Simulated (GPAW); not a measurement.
# Calculation of the molecule and its ions, with input and output: CrCl$_{2}$

CrCl$_{2}$, multiplicity 5, SMILES [Cl][Cr][Cl], computed with RPBE/real-space grid, UKS, scalar-relativistic datasets (GPAW 26.7.0).

The geometry comes from this level: GFN2-xTB.

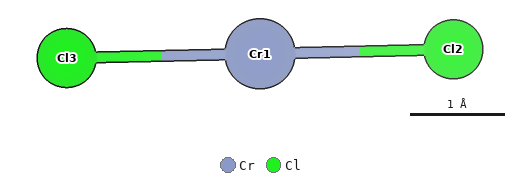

Figure 1. The structure (ball-and-stick view, seen at a tilt; atoms are numbered from 1 in the order of the input). Sticks mark near contacts.

### Input (run.py)
```python
from ase.io import read
from gpaw import GPAW

# Geometry
atoms = read("mol.xyz")
atoms.center(vacuum=4.5)

energies = {}
for name, charge, unpaired in [("neutral", 0, 4), ("oxidised", 1, 3)]:
    atoms.set_initial_magnetic_moments([unpaired / len(atoms)] * len(atoms))
    calc = GPAW(mode="fd",
                h=0.18,
                xc="RPBE",
                charge=charge,
                occupations={"name": "fermi-dirac", "width": 0.01, "fixmagmom": unpaired > 0},
                maxiter=100,
                symmetry="off",
                txt=f'{name}.txt')
    atoms.calc = calc
    energies[name] = atoms.get_potential_energy()
    print(f'{name:10} {energies[name]:12.5f} eV')

ip = energies["oxidised"] - energies["neutral"]
print(f"Vertical IP             {ip:.3f} eV")
```

### File mol.xyz
```
3

Cr     0.000530     0.000300     0.000020
Cl    -0.015450    -0.019270     2.075180
Cl     0.014920     0.018970    -2.075210
```

Machine: 1 thread of AMD EPYC (Zen 3), 189 GiB of memory available, shared host.

Run as:
```bash
OMP_NUM_THREADS=1 python run.py
```

### Log
```
neutral       -13.33994 eV
oxidised       -4.43062 eV
Vertical IP             8.909 eV
```

### Summary

```tsv
quantity	value
outcome	converged
ionisation energy	8.91 eV
wall time	8.4 min
peak memory	1.1 GiB
```
